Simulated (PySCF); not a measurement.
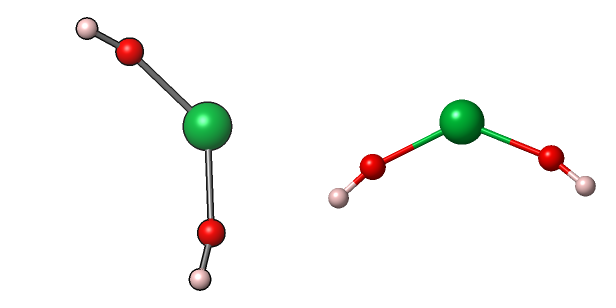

Source: calculation with PySCF.

Two views of one molecule. Colours: ytterbium green, oxygen red, hydrogen pink.

Charge 0, singlet.

Question: Give the formula.

Answer: H₂O₂Yb, 5 atoms: 2 hydrogen, 2 oxygen and 1 ytterbium.

Question: What is the point group of this geometry?

Answer: C2v.

The PySCF run behind this (5 atoms in its input) took 79 s on 4 threads of Arm Neoverse V1. The host was shared, so the time is rough.
